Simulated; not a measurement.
# Hf2SiO6: one candidate of a structure search, part 2 of 3

Where does this trial cell of Hf2SiO6 go when cell and atoms are let free?

DFT PBE, scalar-relativistic, plane waves, PAW.

### Step 3. Rough relaxation on the coarse mesh

input.yaml

```yaml
crystal:
  lattice:
    - [-1.85800636, 1.85800636, 7.88285336]
    - [1.85800636, -1.85800636, 7.88285336]
    - [1.85800636, 1.85800636, -7.88285336]
  atoms:
    - { symbol: Hf, position: [0.66666667, 0.66666667, 0.0] }
    - { symbol: Hf, position: [0.33333333, 0.33333333, 0.0] }
    - { symbol: Si, position: [0.0, 0.0, 0.0] }
    - { symbol: O, position: [0.08333333, 0.58333333, 0.5] }
    - { symbol: O, position: [0.75, 0.25, 0.5] }
    - { symbol: O, position: [0.41666667, 0.91666667, 0.5] }
    - { symbol: O, position: [0.25, 0.75, 0.5] }
    - { symbol: O, position: [0.91666667, 0.41666667, 0.5] }
    - { symbol: O, position: [0.58333333, 0.08333333, 0.5] }
basis:
  ecutwfc: 420
kpoints:
  mp_grid: { grid: [6, 6, 6] }
hamiltonian:
  xc: pbe
scf:
  occupations: { method: gaussian, width: 0.1 }
  lower_state_search: "off"
output:
  forces: true
  stress: true
  eigenvalues: true
relax:
  adjacent_minimum: "off"
  f_tol: 0.04
  max_steps: 70
  cell: { stress_tol: 0.4 }
```

On the command line:

```
> dft run input.yaml --threads 1 --pin off --max-ram 2560MiB --backend cpu --events-out ev --progress --plain --runs-dir out
```

The program printed:

```text
Warning: RAYON_NUM_THREADS=1 ignored (pool sized by the plan → 1); use --threads N
basis.fft_grid_basis auto: the FFT boxes are laid along the combinations [[1, 0, 1], [0, 1, 1], [0, 0, 1]] of the cell's own vectors, 3.716, 3.716 and 8.309 Å long. The dense box has 25×25×60 points. Along the cell's own vectors, as sized, it would have 60×60×60, 5.76 times as many. Of the 16 symmetry operations that the crystal satisfies within crystal.symmetry.tolerance (time reversal apart; of a slab, those that keep its plane) the dense box along the cell's own vectors carries 16, and the one as laid loses 12 of those. basis.fft_grid_basis: typed keeps the cell's own vectors: state it where this run's energies or levels are differenced outside the engine with another run's, or held beside a run that keeps those vectors.
Engine: dft, x86_64-unknown-linux-gnu
Pseudopotentials: kind: paw
Pseudopotential: Hf, paw, valence charge 26, recommended cutoff 420 eV (normal), Hf.paw
Pseudopotential: Si, paw, valence charge 4, recommended cutoff 420 eV (normal), Si.paw
Pseudopotential: O, paw, valence charge 6, recommended cutoff 420 eV (normal), O.paw
Functional definition: PBE
  parameter kappa = 0.804
  parameter beta = 0.06672455060314922
  exchange = pbe_x(kappa = kappa, mu = beta*pi^2/3)
  correlation = pbe_c(beta = beta)
Crystal: 9 atoms, lattice volume = 108.852 Å³
Basis set: ecut = 420 eV, 2159 PW (Γ), FFT grids on a1+a3, a2+a3, a3, exchange–correlation on 50×50×120 points (8 copies of the dense FFT grid, shifted against one another)
Bands: 56, of which v1, the nominal top of the filled ones, is band 46 counted from 1 (45 counted from 0)
Symmetry: 16 space group operations
Space group: I4/mmm (ITA 139), of the structure as read, at distance tolerance 4.8e-5 Å
k-points: 30 of 216
Non-local potential: Hf, projectors of the file, l = 0: 3, l = 1: 2, l = 2: 2, l = 3: 3
Non-local potential: Si, projectors of the file, l = 0: 2, l = 1: 2, l = 2: 2
Non-local potential: O, projectors of the file, l = 0: 2, l = 1: 2, l = 2: 1
PAW form: soft (Blöchl's): semilocal exchange-correlation on the pseudo side does not see the compensation charge
PAW one-centre angular grid: Hf, 590 points (default); XC on 64 Gauss nodes
PAW one-centre angular grid: Si, 110 points (default); XC on 64 Gauss nodes
PAW one-centre angular grid: O, 110 points (default); XC on 64 Gauss nodes
Initial density: superposition of atomic densities (neutral atoms: chi_scale 0, normalization atom), corrected by the library's trained network
Initial wavefunctions: pseudopotential atomic-orbital guess
Functional: x = pbe(κ = 0.804, μ = 0.2195149727645171), c = pbe(β = 0.06672455060314922)
SCF iter   1: F=—  HF=-35490.084385 eV  |F-HF|=—  |Δ(HF+E_count)|=         —  Δρ=5.25e-3  dr2=4.56e-2  ethr=1.77e-3  ⟨swp⟩=5.1  Hψ=5487  notcnv=0  defer=60
preconditioner: auto → Kerker (q_TF=auto, 2.653 Å⁻¹)  [metal: Δε(μ)=0.095 eV  Ē_g=16.233 eV  σ=0.100 eV  W_gap=0.50  n_scr=42 (ndim 8)  ℏωp=33.4 eV  f_vac=0.063  D(μ)=0.38/eV (n_scr^D=0)]
SCF iter   2: F=—  HF=-35490.079972 eV  |F-HF|=—  |Δ(HF+E_count)|=   4.41e-3  Δρ=2.14e-3  dr2=1.33e-2  ethr=4.95e-5  ⟨swp⟩=2.1  Hψ=2532  notcnv=0  defer=62
preconditioner: auto → LDOS  [metal: Δε(μ)=0.048 eV  Ē_g=16.235 eV  σ=0.100 eV  W_gap=0.26  n_scr=42 (ndim 8)  ℏωp=33.4 eV  f_vac=0.063  D(μ)=0.41/eV (n_scr^D=2)  β→1.0]
SCF iter   3: F=—  HF=-35490.078724 eV  |F-HF|=—  |Δ(HF+E_count)|=   1.25e-3  Δρ=1.40e-3  dr2=4.49e-3  ethr=1.44e-5  ⟨swp⟩=2.0  Hψ=3034  notcnv=0  defer=62
SCF iter   4: F=—  HF=-35490.077919 eV  |F-HF|=—  |Δ(HF+E_count)|=   8.05e-4  Δρ=3.59e-4  dr2=3.06e-4  ethr=4.88e-6  ⟨swp⟩=2.0  Hψ=2298  notcnv=0  defer=62
SCF iter   5: F=—  HF=-35490.077948 eV  |F-HF|=—  |Δ(HF+E_count)|=   2.95e-5  Δρ=1.26e-4  dr2=1.07e-5  ethr=3.32e-7  ⟨swp⟩=2.0  Hψ=2095  notcnv=0  defer=62
SCF iter   6: F=—  HF=-35490.077885 eV  |F-HF|=—  |Δ(HF+E_count)|=   6.32e-5  Δρ=5.88e-5  dr2=2.86e-6  ethr=1.16e-8  ⟨swp⟩=2.0  Hψ=2957  notcnv=0  defer=103
SCF iter   7: F=—  HF=-35490.077885 eV  |F-HF|=—  |Δ(HF+E_count)|=   2.44e-7  Δρ=1.43e-5  dr2=2.55e-7  ethr=3.10e-9  ⟨swp⟩=2.0  Hψ=2687  notcnv=0  defer=106
SCF iter   8: F=-35490.077885 eV  HF=-35490.077885 eV  |F-HF|=1.67e-8  |Δ(HF+E_count)|=   1.11e-8  Δρ=3.63e-6  dr2=8.85e-9  ethr=1.09e-10  ⟨swp⟩=9.8  Hψ=6800  notcnv=0
SCF 1 converged in 8 iterations: F = -35490.077885 eV  dr2 = 8.85e-9
relax step   1: F+E_penalty+E_count = -35490.07788518 eV  Δ(F+E_penalty+E_count) = +0.000e0 eV  max|allowed force component| = 7.549e-1 eV/Å  Δτ_max = 0.0000 Å  P = -26.013 GPa  Ω = 108.852 Å³  (8 SCF iters, dr2 threshold 1.00e-7 eV, accepted)
Crystal: 9 atoms, lattice volume = 95.048 Å³
Basis set: ecut = 420 eV, 1857 PW (Γ), FFT grids on a1+a3, a2+a3, a3, exchange–correlation on 50×50×120 points (8 copies of the dense FFT grid, shifted against one another)
Initial density: handed on by an earlier stage of this run
Initial wavefunctions: those handed on with the density
iter 1 solved again at ethr=1.10e-3 eV; its pass at ethr=3.10e-3 eV (dr2=1.01e0 eV) is discarded
SCF iter   1: F=—  HF=-35492.089844 eV  |F-HF|=—  |Δ(HF+E_count)|=         —  Δρ=2.15e-2  dr2=1.00e0  ethr=1.10e-3  ⟨swp⟩=1.8  Hψ=8254  notcnv=0
preconditioner: auto → Resta (q_TF=auto, 2.714 Å⁻¹)  ε∞=5.3  [insulator: Δε(μ)=0.579 eV  Ē_g=17.181 eV  σ=0.100 eV  W_gap=1.00  n_scr=34 (ndim 8)  ℏωp=35.7 eV  f_vac=0.032  D(μ)=0.00/eV (n_scr^D=0)  ε∞_Penn≈5.3]
SCF iter   2: F=—  HF=-35491.873279 eV  |F-HF|=—  |Δ(HF+E_count)|=   2.17e-1  Δρ=9.25e-3  dr2=2.21e-1  ethr=1.09e-3  ⟨swp⟩=2.8  Hψ=2524  notcnv=0  defer=2
SCF iter   3: F=—  HF=-35491.818236 eV  |F-HF|=—  |Δ(HF+E_count)|=   5.50e-2  Δρ=4.19e-3  dr2=2.35e-2  ethr=2.40e-4  ⟨swp⟩=2.8  Hψ=3001  notcnv=0  defer=114
SCF iter   4: F=—  HF=-35491.813167 eV  |F-HF|=—  |Δ(HF+E_count)|=   5.07e-3  Δρ=1.92e-3  dr2=4.00e-3  ethr=2.55e-5  ⟨swp⟩=2.0  Hψ=2930  notcnv=0  defer=117
SCF iter   5: F=—  HF=-35491.814316 eV  |F-HF|=—  |Δ(HF+E_count)|=   1.15e-3  Δρ=9.20e-4  dr2=9.92e-4  ethr=4.35e-6  ⟨swp⟩=2.0  Hψ=2432  notcnv=0  defer=117
SCF iter   6: F=—  HF=-35491.814453 eV  |F-HF|=—  |Δ(HF+E_count)|=   1.37e-4  Δρ=3.20e-4  dr2=7.97e-5  ethr=1.08e-6  ⟨swp⟩=2.0  Hψ=2919  notcnv=0  defer=117
SCF iter   7: F=—  HF=-35491.814526 eV  |F-HF|=—  |Δ(HF+E_count)|=   7.30e-5  Δρ=1.67e-4  dr2=2.35e-5  ethr=8.67e-8  ⟨swp⟩=2.0  Hψ=2963  notcnv=0  defer=121
SCF iter   8: F=—  HF=-35491.814546 eV  |F-HF|=—  |Δ(HF+E_count)|=   2.08e-5  Δρ=8.96e-5  dr2=5.77e-6  ethr=2.55e-8  ⟨swp⟩=2.0  Hψ=2685  notcnv=0  defer=121
SCF iter   9: F=-35491.814550 eV  HF=-35491.814550 eV  |F-HF|=1.83e-7  |Δ(HF+E_count)|=   3.26e-6  Δρ=1.23e-5  dr2=1.44e-7  ethr=9.78e-10  ⟨swp⟩=9.7  Hψ=8569  notcnv=0
the search or the solves at the SCF's close seem to have found levels that the self-consistency loop had missed (the run counts 2). By its estimate they hold under 1e-12 electrons; where the run keeps them, the occupations were computed again with them
SCF 2 converged in 9 iterations: F = -35491.814550 eV  dr2 = 1.44e-7
relax step   2: F+E_penalty+E_count = -35491.81454982 eV  Δ(F+E_penalty+E_count) = -1.737e0 eV  max|allowed force component| = 6.949e-1 eV/Å  Δτ_max = 0.0578 Å  P = -6.235 GPa  Ω = 95.048 Å³  energy of the carried Pulay correction = +6.484e-2 eV  (9 SCF iters, dr2 threshold 9.00e-7 eV, accepted)
Crystal: 9 atoms, lattice volume = 90.099 Å³
Basis set: ecut = 420 eV, 1737 PW (Γ), FFT grids on a1+a3, a2+a3, a3, exchange–correlation on 50×50×120 points (8 copies of the dense FFT grid, shifted against one another)
iter 1 solved again at ethr=1.87e-4 eV; its pass at ethr=3.10e-3 eV (dr2=1.72e-1 eV) is discarded
SCF iter   1: F=—  HF=-35491.881301 eV  |F-HF|=—  |Δ(HF+E_count)|=         —  Δρ=1.24e-2  dr2=1.71e-1  ethr=1.87e-4  ⟨swp⟩=1.6  Hψ=8266  notcnv=0
preconditioner: auto → Resta (q_TF=auto, 2.738 Å⁻¹)  ε∞=5.5  [insulator: Δε(μ)=0.702 eV  Ē_g=17.383 eV  σ=0.100 eV  W_gap=1.00  n_scr=34 (ndim 8)  ℏωp=36.7 eV  f_vac=0.037  D(μ)=0.00/eV (n_scr^D=0)  ε∞_Penn≈5.5]
SCF iter   2: F=—  HF=-35491.847311 eV  |F-HF|=—  |Δ(HF+E_count)|=   3.40e-2  Δρ=5.95e-3  dr2=4.34e-2  ethr=1.86e-4  ⟨swp⟩=2.2  Hψ=2551  notcnv=0  defer=2
SCF iter   3: F=—  HF=-35491.839520 eV  |F-HF|=—  |Δ(HF+E_count)|=   7.79e-3  Δρ=2.22e-3  dr2=4.32e-3  ethr=4.71e-5  ⟨swp⟩=2.1  Hψ=2424  notcnv=0  defer=2
SCF iter   4: F=—  HF=-35491.839094 eV  |F-HF|=—  |Δ(HF+E_count)|=   4.26e-4  Δρ=8.42e-4  dr2=6.95e-4  ethr=4.69e-6  ⟨swp⟩=2.0  Hψ=3126  notcnv=0  defer=2
SCF iter   5: F=—  HF=-35491.839492 eV  |F-HF|=—  |Δ(HF+E_count)|=   3.98e-4  Δρ=4.39e-4  dr2=1.70e-4  ethr=7.55e-7  ⟨swp⟩=2.0  Hψ=2869  notcnv=0  defer=2
SCF iter   6: F=—  HF=-35491.839369 eV  |F-HF|=—  |Δ(HF+E_count)|=   1.23e-4  Δρ=1.51e-4  dr2=1.44e-5  ethr=1.85e-7  ⟨swp⟩=2.0  Hψ=3004  notcnv=0  defer=2
SCF iter   7: F=—  HF=-35491.839394 eV  |F-HF|=—  |Δ(HF+E_count)|=   2.45e-5  Δρ=3.91e-5  dr2=1.15e-6  ethr=1.56e-8  ⟨swp⟩=2.0  Hψ=2952  notcnv=0  defer=2
SCF iter   8: F=-35491.839394 eV  HF=-35491.839395 eV  |F-HF|=4.11e-7  |Δ(HF+E_count)|=   9.84e-7  Δρ=3.12e-5  dr2=6.73e-7  ethr=9.78e-10  ⟨swp⟩=8.7  Hψ=8186  notcnv=0
the search or the solves at the SCF's close seem to have found levels that the self-consistency loop had missed (the run counts 1). By its estimate they hold under 1e-12 electrons; where the run keeps them, the occupations were computed again with them
SCF 3 converged in 8 iterations: F = -35491.839394 eV  dr2 = 6.73e-7
relax step   3: F+E_penalty+E_count = -35491.83939425 eV  Δ(F+E_penalty+E_count) = -2.484e-2 eV  max|allowed force component| = 5.933e-1 eV/Å  Δτ_max = 0.0810 Å  P = +3.635 GPa  Ω = 90.099 Å³  energy of the carried Pulay correction = +9.028e-2 eV  (8 SCF iters, dr2 threshold 9.00e-7 eV, rejected (line search))
[... 15 lines left out ...]
relax step   4: F+E_penalty+E_count = -35491.95860475 eV  Δ(F+E_penalty+E_count) = -1.441e-1 eV  max|allowed force component| = 1.252e-1 eV/Å  Δτ_max = 0.0450 Å  P = +0.131 GPa  Ω = 91.804 Å³  energy of the carried Pulay correction = +8.137e-2 eV  (10 SCF iters, accepted)
[... 9 lines left out ...]
relax step   5: F+E_penalty+E_count = -35491.96491570 eV  Δ(F+E_penalty+E_count) = -6.311e-3 eV  max|allowed force component| = 1.595e-2 eV/Å  Δτ_max = 0.0030 Å  P = +0.149 GPa  Ω = 91.807 Å³  energy of the carried Pulay correction = +8.136e-2 eV  (4 SCF iters, dr2 threshold 9.00e-7 eV, accepted)
[... 11 lines left out ...]
relax step   6: F+E_penalty+E_count = -35491.92956553 eV  Δ(F+E_penalty+E_count) = +3.535e-2 eV  max|allowed force component| = 1.944e-2 eV/Å  Δτ_max = 0.0000 Å  P = -0.594 GPa  Ω = 91.807 Å³  stress off target by 6.11e-1 GPa  SCF on the basis re-selected at this cell (its energy is not comparable with the rows above)  (6 SCF iters)
[... 11 lines left out ...]
relax step   7: F+E_penalty+E_count = -35491.93147333 eV  Δ(F+E_penalty+E_count) = -1.908e-3 eV  max|allowed force component| = 3.184e-3 eV/Å  Δτ_max = 0.0014 Å  P = +0.052 GPa  Ω = 91.553 Å³  energy of the carried Pulay correction = +1.401e-3 eV  (5 SCF iters, dr2 threshold 9.00e-7 eV, accepted)
iter 1 solved again at ethr=2.35e-8 eV; its pass at ethr=3.10e-3 eV (dr2=2.17e-5 eV) is discarded
SCF iter   1: F=—  HF=-35491.930340 eV  |F-HF|=—  |Δ(HF+E_count)|=         —  Δρ=3.37e-5  dr2=3.60e-7  ethr=2.35e-8  ⟨swp⟩=4.0  Hψ=10661  notcnv=0
preconditioner: auto → Resta (q_TF=auto, 2.731 Å⁻¹)  ε∞=5.5  [insulator: Δε(μ)=0.485 eV  Ē_g=17.240 eV  σ=0.100 eV  W_gap=1.00  n_scr=34 (ndim 8)  ℏωp=36.4 eV  f_vac=0.047  D(μ)=0.00/eV (n_scr^D=0)  ε∞_Penn≈5.5]
SCF iter   2: F=—  HF=-35491.930160 eV  |F-HF|=—  |Δ(HF+E_count)|=   1.80e-4  Δρ=1.58e-5  dr2=1.12e-7  ethr=3.91e-10  ⟨swp⟩=2.0  Hψ=3062  notcnv=0
SCF iter   3: F=—  HF=-35491.930160 eV  |F-HF|=—  |Δ(HF+E_count)|=   2.59e-8  Δρ=9.84e-6  dr2=4.03e-8  ethr=1.22e-10  ⟨swp⟩=2.0  Hψ=2744  notcnv=0
SCF iter   4: F=—  HF=-35491.930160 eV  |F-HF|=—  |Δ(HF+E_count)|=   6.04e-8  Δρ=2.62e-6  dr2=6.89e-9  ethr=4.38e-11  ⟨swp⟩=2.0  Hψ=2798  notcnv=0
SCF iter   5: F=-35491.930160 eV  HF=-35491.930160 eV  |F-HF|=1.48e-9  |Δ(HF+E_count)|=   3.54e-9  Δρ=1.27e-6  dr2=1.47e-9  ethr=6.26e-12  ⟨swp⟩=4.9  Hψ=5964  notcnv=0
SCF 8 converged in 5 iterations: F = -35491.930160 eV  dr2 = 1.47e-9
relax step   8: F+E_penalty+E_count = -35491.93016043 eV  Δ(F+E_penalty+E_count) = +1.313e-3 eV  max|allowed force component| = 3.504e-3 eV/Å  Δτ_max = 0.0000 Å  P = +0.032 GPa  Ω = 91.553 Å³  stress off target by 3.88e-2 GPa  SCF on the basis re-selected at this cell (its energy is not comparable with the rows above)  (5 SCF iters)
basis re-selected at this cell: Δ(F+E_penalty+E_count) = +1.313e-3 eV, ΔP = -0.020 GPa vs the last step (what re-selecting the basis moved, of the pressure what is left beyond the Pulay correction that the steps carried, after the strain that the cell walked since its last selection, with what the two solves' SCF thresholds leave and, on support functions, any second-order correction that the steps lacked; it is no measure of the basis error at this ecutwfc). This SCF's stress stands 3.88e-2 GPa from its target on what of the cell is left free (relax.cell.stress_tol is 4.00e-1 GPa) and its largest allowed force component is 3.50e-3 eV/Å (relax.f_tol is 4.00e-2 eV/Å): within both
SCF converged after 5 iterations
Free energy (F): -35491.930160 eV
Harris-Foulkes:  -35491.930160 eV  (|F-HF|=1.48e-9)
Internal energy: -35491.930158 eV  (E = F + TS)
E sigma→0 (E₀):  -35491.930159 eV
Entropy (-TS):   -0.000003 eV (-0.000 meV/atom)
Fermi energy:    14.550437 eV
--- Per-component energies (eV) ---
  E_band       = 70.529899
  E_kinetic    = 1941.508535
  E_local      = -14172.740401  (includes V_loc(G=0)·N_el)
  E_nonlocal   = -2178.175139
  E_hartree    = 6495.927480
  E_xc         = -1099.285502
  E_vxc        = -1146.621567  (∫ρ·V_xc dr)
  E_paw        = -15314.570322  (= ΣΔE_a)
  E_vpaw       = 2634.691695  (= ΣTr[D̂ρ^β])
  E_aug_tail   = 0.014756  (compensation charges beyond the density's cutoff)
  E_ewald      = -11164.609565
  E_smearing   = -0.000003  (= −TS)
  E_closure    = -0.000000  (closes the sum)
  Σ components = -35491.930160   (vs F -35491.930160, Δ=0.00e0)
--- Forces (eV/Å), atoms counted from 1 ---
  atom   1  Hf    -0.00000000     0.00000000    -0.00350360
  atom   2  Hf     0.00000000    -0.00000000     0.00350360
  atom   3  Si    -0.00000000    -0.00000000     0.00000000
  atom   4  O      0.00000000    -0.00000000    -0.00253255
  atom   5  O      0.00000000     0.00000000    -0.00000000
  atom   6  O      0.00000000     0.00000000     0.00253255
  atom   7  O     -0.00000000     0.00000000     0.00000000
  atom   8  O     -0.00000000     0.00000000     0.00253255
  atom   9  O     -0.00000000     0.00000000    -0.00253255
  max |Σ_I F_I| component: 9.76e-19 eV/Å
--- Stress (GPa, compression-positive) ---
        0.028795      -0.000000       0.000000
       -0.000000       0.028795       0.000000
        0.000000       0.000000       0.038782
  P = ⅓ Tr σ = 0.0321 GPa (0.321 kbar)
--- Band table (eV; the first three rows and the last of 30) ---
  k-point 0: bands = ["-46.8354", "-46.8250", "-15.7865", "-15.5117", "-15.5117", "-15.5006", "-15.4461", "-15.4461", "-5.4062", "-3.7924", "-3.6314", "-2.7204", "-2.6021", "-1.6514", "3.2858", "3.2858", "3.3028", "3.3028", "3.3088", "3.3268", "3.3268", "3.3335", "3.3353", "3.3483", "3.3483", "3.3497", "3.3503", "3.5143", "7.4863", "8.4872", "8.4872", "8.4919", "8.7923", "8.7923", "8.8822", "10.3794", "10.3794", "12.4926", "12.4926", "12.5058", "12.7536", "13.2977", "13.4733", "13.4733", "13.6393", "13.6393", "14.7811", "17.8625", "18.5042", "18.5466", "19.2793", "19.8312", "21.3952", "21.5850", "21.5850", "22.0723"]
  k-point 1: bands = ["-46.8308", "-46.8229", "-15.7379", "-15.6024", "-15.5985", "-15.5354", "-15.5051", "-15.4544", "-4.9557", "-3.5388", "-3.5284", "-2.8722", "-2.7312", "-1.9775", "3.2898", "3.2929", "3.3019", "3.3139", "3.3143", "3.3241", "3.3264", "3.3291", "3.3351", "3.3373", "3.3447", "3.3455", "3.3501", "3.4388", "7.2559", "8.1686", "8.7063", "8.7497", "9.2329", "9.4906", "9.8684", "9.9011", "10.9782", "11.2491", "11.7372", "11.8020", "12.0090", "12.8928", "13.0754", "13.4468", "13.5020", "13.7284", "16.2292", "18.3435", "18.6788", "19.0984", "19.3587", "20.9959", "21.0550", "21.7123", "21.9928", "22.1393"]
  k-point 2: bands = ["-46.8215", "-46.8189", "-15.7880", "-15.7785", "-15.6628", "-15.6212", "-15.5472", "-15.4675", "-4.0231", "-3.3469", "-3.2382", "-2.9306", "-2.8869", "-2.4042", "3.2999", "3.3013", "3.3032", "3.3107", "3.3144", "3.3191", "3.3208", "3.3330", "3.3406", "3.3415", "3.3421", "3.3430", "3.3448", "3.3580", "5.7296", "7.8817", "8.7332", "8.8677", "9.0793", "9.2692", "9.8689", "10.3623", "10.7649", "11.2124", "11.7451", "12.2046", "12.7681", "13.1984", "13.2319", "13.2760", "13.6749", "13.8628", "16.5108", "18.3995", "18.9986", "19.6084", "19.9056", "20.8515", "21.8115", "21.9787", "22.3524", "22.4295"]
  k-point 29: bands = ["-46.8354", "-46.8250", "-15.7808", "-15.5119", "-15.5119", "-15.5072", "-15.4459", "-15.4459", "-5.0941", "-4.6469", "-3.0484", "-2.9216", "-2.2062", "-1.8577", "3.2861", "3.2861", "3.2986", "3.3025", "3.3025", "3.3256", "3.3256", "3.3353", "3.3496", "3.3498", "3.3498", "3.3571", "3.3665", "3.4828", "6.6218", "8.2229", "8.2229", "9.5672", "9.5672", "9.7220", "9.7220", "9.7372", "10.3855", "10.4804", "11.4558", "12.9578", "12.9578", "13.0876", "13.0876", "13.7164", "13.7164", "14.2731", "15.4119", "17.8952", "18.4673", "18.5271", "19.2461", "19.5326", "21.4603", "21.7274", "21.7274", "22.4135"]
--- Relaxed structure (6 steps of the walk, 5 accepted, 2 SCFs on fresh bases) ---
  F+E_penalty+E_count = -35491.93016043 eV   max|allowed force component| = 3.504e-3 eV/Å   (the final SCF, on the basis selected at the relaxed cell)
  cell:  # Å, volume = 91.5525 Å³
    - [-1.7493322548260177, 1.7493322548260177, 7.47938137602938]
    - [1.7493322548260177, -1.7493322548260177, 7.47938137602938]
    - [1.7493322548260177, 1.7493322548260177, -7.47938137602938]
  atoms:
    - { symbol: Hf, position: [0.6638831613816827, 0.6638831613816827, 3.2771867319576487e-34] }
    - { symbol: Hf, position: [0.33611683861831726, 0.33611683861831726, 7.089927868666427e-35] }
    - { symbol: Si, position: [-1.9561145598812654e-19, -1.9561145598812651e-19, 7.828166656100378e-35] }
    - { symbol: O, position: [0.07690898653503643, 0.5769089865350364, 0.49999999999999994] }
    - { symbol: O, position: [0.75, 0.25, 0.49999999999999994] }
    - { symbol: O, position: [0.42309101346496353, 0.9230910134649635, 0.49999999999999994] }
    - { symbol: O, position: [0.25, 0.75, 0.49999999999999994] }
    - { symbol: O, position: [0.9230910134649635, 0.42309101346496353, 0.49999999999999994] }
    - { symbol: O, position: [0.5769089865350364, 0.07690898653503643, 0.49999999999999994] }
```

Wall time 89 s (1 thread of Intel Xeon at 2.70GHz, shared host); peak memory 0.5 GiB.

The steps of the relaxation:

| step | E - E(step 1) (eV/cell) | largest force component (eV/Å) | pressure (GPa) | volume (Å³) |
| --- | --- | --- | --- | --- |
| 1 | 0.0000 | 0.7549 | -26.01 | 108.85 |
| 2 | -1.7367 | 0.6949 | -6.24 | 95.05 |
| 3 | -1.7615 | 0.5933 | 3.64 | 90.10 |
| 4 | -1.8807 | 0.1252 | 0.13 | 91.80 |
| 5 | -1.8870 | 0.0160 | 0.15 | 91.81 |
| 6 | -1.8517 | 0.0194 | -0.59 | 91.81 |
| 7 | -1.8536 | 0.0032 | 0.05 | 91.55 |
| 8 | -1.8523 | 0.0035 | 0.03 | 91.55 |

Step 1 is the start. Steps 6, 8 each repeat the geometry before them on a plane-wave basis chosen anew, so the energy can jump there without any move. Step 3 was tried and not accepted. The walk judges its steps with a correction for the finite basis (Pulay term) that this column leaves out, so accepted steps can climb here and lower ones be refused.

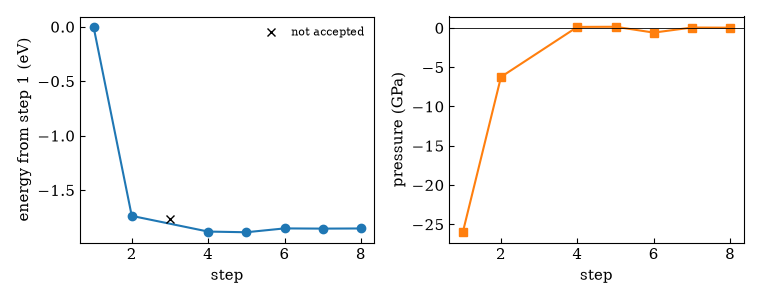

Energy and pressure along the relaxation.

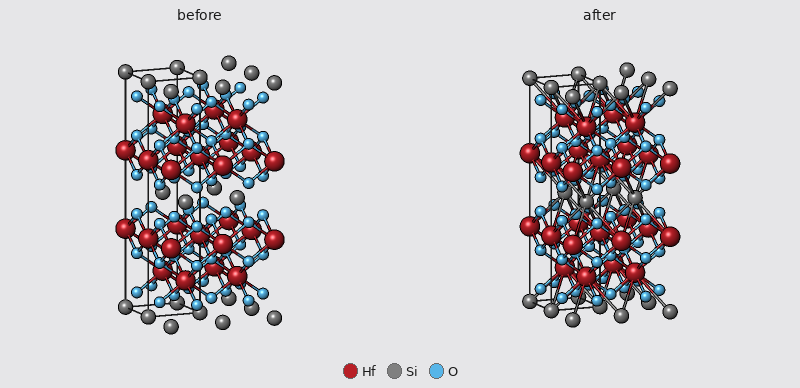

Before and after, at one scale.

Lengths and angles in the start's conventional setting:

|  | before | after | change |
| --- | --- | --- | --- |
| a (Å) | 3.716 | 3.499 | -5.8 % |
| b (Å) | 3.716 | 3.499 | -5.8 % |
| c (Å) | 15.766 | 14.959 | -5.1 % |
| volume (Å³/atom) | 12.09 | 10.17 | -15.9 % |
| shortest distance (Å) | 2.276 | 2.094 | -8.0 % |
| space group (0.01 Å) | I4/mmm | I4/mmm | same |

Forces and stress were held to the start's 16 operations: a distortion of lower symmetry was not tested.

[end of part 2 of 3]
